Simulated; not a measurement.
# Bands of Ga₂S₂ 5 layers along high-symmetry lines in an electric field

Ga₂S₂ 5 layers; a = 3.592 Å in the plane. A PBE calculation by the program (a plane-wave cutoff of 420 eV and 18 × 18 × 1 k-points). The field stands at right angles to the layer. Each panel has its zero at its own valence-band top.

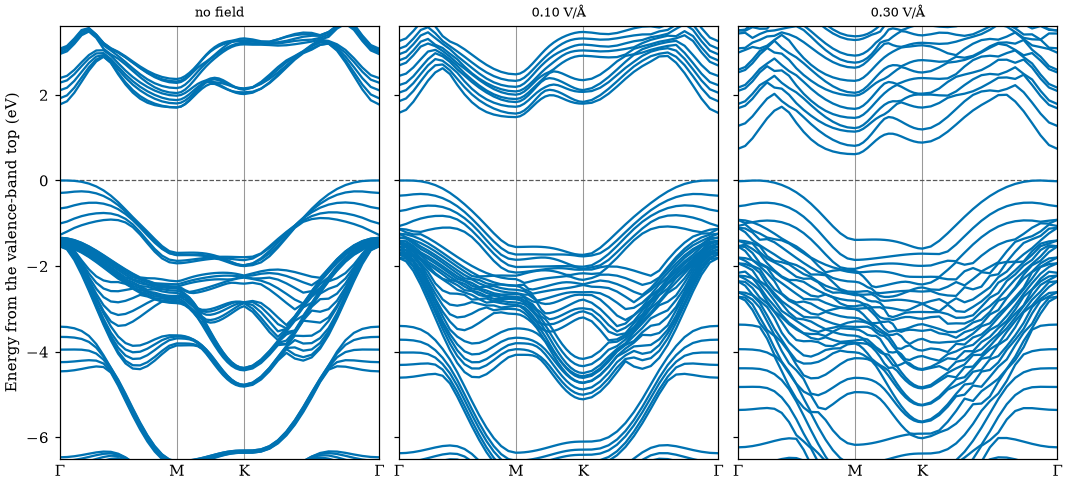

```
   field  gap on the path (eV)  smallest vertical gap (eV)                                     valence top  conduction bottom
no field                  1.71                        1.77                                               Γ                  M
0.10 V/Å                  1.48                        1.58   between Γ and K (about 6 % of the way from Γ)                  M
0.30 V/Å                  0.61                        0.76  between Γ and K (about 12 % of the way from Γ)                  M
```

The gap on this path is largest with no field, 1.71 eV, and smallest with 0.30 V/Å, 0.61 eV. PBE as a rule gives too small a gap, so the measured one is probably larger.

Run times and hardware (PBE-D3(BJ), GaS, 20 atoms, k-mesh 18×18×1, cutoff 420 eV), all on 4 threads of Arm Neoverse N1, shared host:

| run | runs | wall time |
| --- | --- | --- |
| SCF, bands and DOS | 1 | 6.5 min |
| SCF and bands | 2 | 7.2 to 7.3 min each |
